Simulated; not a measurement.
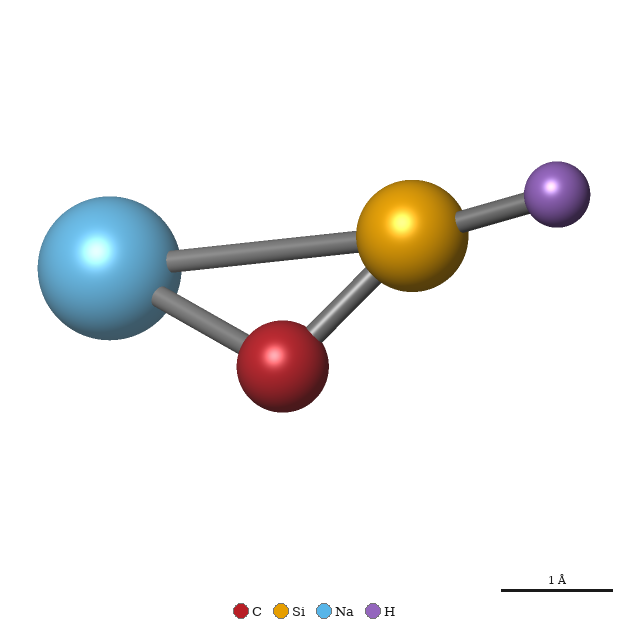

Simulated data, not a measurement (program: the program).

The picture shows a molecular structure as a ball-and-stick model. Every bond is drawn as one stick, whatever its order.

Question: What is the molecular formula?

Answer: CHNaSi, 4 atoms: 1 carbon, 1 hydrogen, 1 sodium and 1 silicon.

Question: Which point group does it belong to?

Answer: Cs.

Question: How many atoms are distinct by symmetry?

Answer: 4: 1 C, 1 Si, 1 Na, 1 H.

Question: Count the bonded pairs by element.

Answer: 1 C–Si, 1 C–Na, 1 Na–Si, 1 Si–H. Sticks follow a distance rule.

The PBE0-D4/def2-TZVP run behind this (4 atoms in its input) needed 17 s of wall time on 2 threads of Arm Neoverse N1. The host was shared, and the program was a development build.
